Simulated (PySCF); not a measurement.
# One shape, several levels: CH7FGeSi (SMILES F[SiH2][CH2][GeH3])

Aim: a comparison of 6 runs (HF/3-21G, HF/aug-cc-pVDZ, B3LYP/6-31G*, SVWN5/cc-pVDZ, CCSD/3-21G) of CH7FGeSi. 

The results are computed with PySCF 2.14.0.

## Step 1: The structure to begin with

CH7FGeSi has 11 atoms, charge 0, and is taken as a singlet. As SMILES, `F[SiH2][CH2][GeH3]`. The shape is that of a PBE0-D4/def2-TZVP optimisation. This is one conformer, not always the lowest.

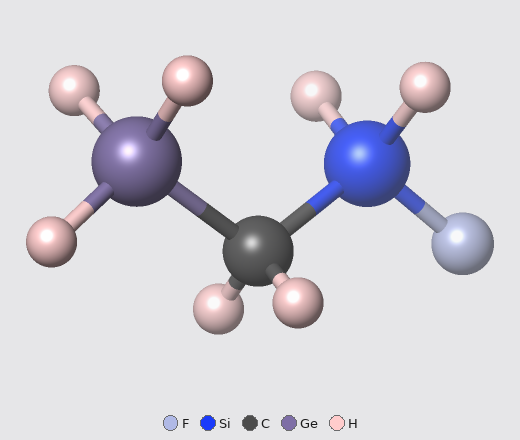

Viewed from a chosen angle; fluorine light blue, silicon blue, carbon dark grey, germanium purple, hydrogen pink.

## Step 2: Energy and gradient at HF/3-21G (run 1)

Input file input.xyz:

```xyz
11
CH7FGeSi
F      0.152500     1.943900    -2.212900
Si    -0.237700     1.365200    -0.768700
C      0.405600    -0.357200    -0.575500
Ge    -0.010700    -1.165200     1.165400
H      0.358700     2.271200     0.244600
H     -1.718300     1.393600    -0.668300
H      1.493100    -0.362400    -0.694600
H     -0.016800    -1.001000    -1.352600
H      0.574100    -2.585200     1.224500
H     -1.534100    -1.238600     1.361600
H      0.598900    -0.321300     2.297100
```

Input file run.py:

```python
import pyscf.grad
from pyscf import gto

system = gto.Mole()
system.atom = 'input.xyz'
system.basis = '3-21g'
system.max_memory = 1860
system.charge = 0
system.verbose = 4
system.spin = 0
system.build()

mf = system.RHF()
mf.conv_tol = 1e-10
mf.kernel()
if not mf.converged:
    mf = mf.newton().run(mf.mo_coeff, mf.mo_occ)

e_tot = mf.e_tot
print('Final energy', e_tot)
grad = mf.Gradients().kernel()
mf.analyze()
```

Command:

```console
OMP_NUM_THREADS=1 python run.py
```

What it wrote:

```text
PySCF version 2.14.0

[... 81 lines left out ...]
One-electron Energy =                -4148.982591362454514
[... 8 lines left out ...]
MO #4   energy= -45.9459684008992  occ= 2
[... 6 lines left out ...]
MO #11  energy= -5.11021185847448  occ= 2
[... 6 lines left out ...]
MO #18  energy= -1.55837818560559  occ= 2
[... 6 lines left out ...]
MO #25  energy= -0.717038558135056 occ= 2
[... 6 lines left out ...]
MO #32  energy= -0.469451372253086 occ= 2
[... 6 lines left out ...]
MO #39  energy= 0.239253527636399  occ= 0
[... 6 lines left out ...]
MO #46  energy= 0.434212480671297  occ= 0
[... 6 lines left out ...]
MO #53  energy= 1.04435182143238   occ= 0
[... 6 lines left out ...]
MO #60  energy= 1.37821383229153   occ= 0
[... 6 lines left out ...]
MO #67  energy= 3.79805808861683   occ= 0
[... 42 lines left out ...]
pop of  3 Ge 3py          1.99989
pop of  3 Ge 3pz          1.99988
pop of  3 Ge 4px          0.82096
pop of  3 Ge 4py          0.81605
pop of  3 Ge 4pz          0.72333
pop of  3 Ge 5px          0.00920
pop of  3 Ge 5py          0.00828
pop of  3 Ge 5pz          0.00869
pop of  3 Ge 3dxy         1.99743
pop of  3 Ge 3dyz         1.99592
pop of  3 Ge 3dz^2        1.99524
pop of  3 Ge 3dxz         1.99775
pop of  3 Ge 3dx2-y2      1.99593
pop of  4 H 1s            1.13917
pop of  4 H 2s            0.00248
pop of  5 H 1s            1.13914
pop of  5 H 2s            0.00248
pop of  6 H 1s            0.86920
pop of  6 H 2s            0.00814
pop of  7 H 1s            0.86921
pop of  7 H 2s            0.00815
pop of  8 H 1s            1.10756
pop of  8 H 2s            0.00070
pop of  9 H 1s            1.11536
pop of  9 H 2s            0.00093
pop of  10 H 1s           1.11542
pop of  10 H 2s           0.00093
 ** Mulliken atomic charges  **
charge of    0F =     -0.48782
charge of    1Si =      0.99622
charge of    2C =     -0.70553
charge of    3Ge =      0.57601
charge of    4H =     -0.14165
charge of    5H =     -0.14162
charge of    6H =      0.12266
charge of    7H =      0.12264
charge of    8H =     -0.10826
charge of    9H =     -0.11629
charge of   10H =     -0.11635
Dipole moment(X, Y, Z, Debye):  0.00644, -1.33255,  1.26381
```

It took 6 s on 1 thread of Intel Xeon at 2.70GHz, shared host; peak memory 0.14 GiB.

## Step 3: Energy and forces at HF/aug-cc-pVDZ (run 2)

Input file input.py:

```python
from pyscf import gto, scf

mol = gto.Mole()
mol.atom = '''
F      0.152500     1.943900    -2.212900
Si    -0.237700     1.365200    -0.768700
C      0.405600    -0.357200    -0.575500
Ge    -0.010700    -1.165200     1.165400
H      0.358700     2.271200     0.244600
H     -1.718300     1.393600    -0.668300
H      1.493100    -0.362400    -0.694600
H     -0.016800    -1.001000    -1.352600
H      0.574100    -2.585200     1.224500
H     -1.534100    -1.238600     1.361600
H      0.598900    -0.321300     2.297100
'''
mol.max_memory = 1860
mol.basis = 'aug-cc-pvdz'
mol.verbose = 4
mol.build()

mf = scf.RHF(mol)
mf.conv_tol = 1e-10
mf.kernel()
if not mf.converged:
    mf = mf.newton().run(mf.mo_coeff, mf.mo_occ)

energy = mf.e_tot
print(f'total energy: {energy:.8f} hartree')
grad = mf.nuc_grad_method().kernel()
dip = mf.dip_moment()
pop, q = mf.mulliken_pop()
```

Command:

```console
OMP_NUM_THREADS=1 python input.py
```

What it wrote:

```text
PySCF version 2.14.0

[... 65 lines left out ...]
converged SCF energy = -2505.72261143206
total energy: -2505.72261143 hartree
[... 11 lines left out ...]
Dipole moment(X, Y, Z, Debye):  0.10426, -1.22443,  0.93723
[... 145 lines left out ...]
pop of  7 H 3pz           0.00976
pop of  8 H 1s            0.71225
pop of  8 H 2s            0.31816
pop of  8 H 3s            0.01964
pop of  8 H 2px           0.00236
pop of  8 H 2py           0.00951
pop of  8 H 2pz           0.00100
pop of  8 H 3px           0.00160
pop of  8 H 3py           0.01501
pop of  8 H 3pz           0.00126
pop of  9 H 1s            0.71389
pop of  9 H 2s            0.31281
pop of  9 H 3s            0.01419
pop of  9 H 2px           0.01075
pop of  9 H 2py           0.00100
pop of  9 H 2pz           0.00117
pop of  9 H 3px           0.01367
pop of  9 H 3py          -0.00081
pop of  9 H 3pz           0.00209
pop of  10 H 1s           0.71390
pop of  10 H 2s           0.31335
pop of  10 H 3s           0.01434
pop of  10 H 2px          0.00250
pop of  10 H 2py          0.00388
pop of  10 H 2pz          0.00653
pop of  10 H 3px          0.00004
pop of  10 H 3py         -0.00079
pop of  10 H 3pz          0.01577
 ** Mulliken atomic charges  **
charge of    0F =     -0.83114
charge of    1Si =      1.14478
charge of    2C =     -0.18087
charge of    3Ge =      0.65929
charge of    4H =      0.01091
charge of    5H =      0.01072
charge of    6H =     -0.29765
charge of    7H =     -0.29700
charge of    8H =     -0.08077
charge of    9H =     -0.06876
charge of   10H =     -0.06952
```

Wall time 77 s (1 thread of Intel Xeon at 2.70GHz, shared host); peak memory 0.95 GiB.

Runs 3 to 5 aren't shown in full; the table further down has their settings and results.

## Step 4: A single-point energy at CCSD/3-21G (run 6)

Input file run.py:

```python
from pyscf import gto, scf, cc

system = gto.M(
    atom='''
F    0.152500   1.943900  -2.212900
Si  -0.237700   1.365200  -0.768700
C    0.405600  -0.357200  -0.575500
Ge  -0.010700  -1.165200   1.165400
H    0.358700   2.271200   0.244600
H   -1.718300   1.393600  -0.668300
H    1.493100  -0.362400  -0.694600
H   -0.016800  -1.001000  -1.352600
H    0.574100  -2.585200   1.224500
H   -1.534100  -1.238600   1.361600
H    0.598900  -0.321300   2.297100
''',
    spin=0,
    basis='3-21g',
    max_memory=1860,
    verbose=4,
)

hf = scf.RHF(system)
hf.conv_tol = 1e-10
hf.kernel()
if not hf.converged:
    hf = hf.newton().run(hf.mo_coeff, hf.mo_occ)

mycc = cc.CCSD(hf, frozen=16)
mycc.kernel()
energy = mycc.e_tot
print('E = %.10f Eh' % energy)
dip = hf.dip_moment()
pop, q = hf.mulliken_pop()
```

Command:

```console
OMP_NUM_THREADS=1 python run.py
```

What it wrote:

```text
PySCF version 2.14.0

[... 65 lines left out ...]
converged SCF energy = -2493.41123277442
[... 12 lines left out ...]
Init t2, MP2 energy = -2493.72895739708  E_corr(MP2) -0.317724622656855
[... 12 lines left out ...]
CCSD converged
[... 2 lines left out ...]
Dipole moment(X, Y, Z, Debye):  0.00644, -1.33255,  1.26381
[... 40 lines left out ...]
pop of  3 Ge 3px          1.98537
pop of  3 Ge 3py          1.98529
pop of  3 Ge 3pz          1.98492
pop of  3 Ge 4px          0.53206
pop of  3 Ge 4py          0.52857
pop of  3 Ge 4pz          0.47830
pop of  3 Ge 5px          0.16815
pop of  3 Ge 5py          0.16107
pop of  3 Ge 5pz          0.10181
pop of  3 Ge 3dxy         1.99492
pop of  3 Ge 3dyz         1.99152
pop of  3 Ge 3dz^2        1.99004
pop of  3 Ge 3dxz         1.99525
pop of  3 Ge 3dx2-y2      1.99226
pop of  4 H 1s            0.43510
pop of  4 H 2s            0.80729
pop of  5 H 1s            0.43512
pop of  5 H 2s            0.80729
pop of  6 H 1s            0.44478
pop of  6 H 2s            0.29272
pop of  7 H 1s            0.44480
pop of  7 H 2s            0.29269
pop of  8 H 1s            0.41364
pop of  8 H 2s            0.77191
pop of  9 H 1s            0.41456
pop of  9 H 2s            0.76767
pop of  10 H 1s           0.41458
pop of  10 H 2s           0.76776
 ** Mulliken atomic charges  **
charge of    0F =     -0.51535
charge of    1Si =      1.44122
charge of    2C =     -1.36749
charge of    3Ge =      0.95154
charge of    4H =     -0.24239
charge of    5H =     -0.24242
charge of    6H =      0.26250
charge of    7H =      0.26251
charge of    8H =     -0.18555
charge of    9H =     -0.18223
charge of   10H =     -0.18234
```

It took 6 s on 1 thread of Intel Xeon at 2.70GHz, shared host; peak memory 0.2 GiB.

## Step 5: Overview of the runs

| run | level | integration grid | Cartesian functions | energy (Eh) | dipole moment (D) of the reference | HOMO energy (eV) | LUMO energy (eV) | wall time |
| --- | --- | --- | --- | --- | --- | --- | --- | --- |
| 1 | HF/3-21G | – | no | -2493.411233 | 1.84 | -11.94 | 4.19 | 6 s |
| 2 | HF/aug-cc-pVDZ | – | no | -2505.722611 | 1.55 | -11.94 | 0.91 | 77 s |
| 3 | B3LYP/6-31G* (spherical functions) | 5 | no | -2508.464995 | 1.34 | -8.48 | 0.38 | 49 s |
| 4 | B3LYP/6-31G* (Cartesian functions) | 5 | yes | -2508.473783 | 1.34 | -8.48 | 0.33 | 70 s |
| 5 | SVWN5/cc-pVDZ | 5 | no | -2503.298249 | 1.42 | -7.54 | -0.66 | 36 s |
| 6 | CCSD/3-21G | – | no | -2493.769776 | 1.84 | -11.94 | 4.19 | 6 s |

## Step 6: Results

```
                                           quantity           value
                                run 6: total energy  -2493.76978 Eh
        run 6: dipole moment (Hartree–Fock density)          1.84 D
         run 6: HOMO energy (Hartree–Fock orbitals)       -11.94 eV
         run 6: LUMO energy (Hartree–Fock orbitals)         4.19 eV
       run 6: HOMO–LUMO gap (Hartree–Fock orbitals)        16.13 eV
run 6: correlation energy (16 core orbitals frozen)      -358.5 mEh
                               run 6: T1 diagnostic           0.009
```

What this shows: Over runs 1, 2, 3, 4, 5 the dipole moment (its size) runs from 1.34 D (B3LYP/6-31G*) to 1.84 D (HF/3-21G). The two ends differ in method and basis. Over runs 1, 2, 3, 4, 5 the HOMO–LUMO gap runs from 6.89 eV (SVWN5/cc-pVDZ) to 16.13 eV (HF/3-21G). Totals of different functionals can't be ranked against each other. All runs together took 4.1 min, the longest 77 s.
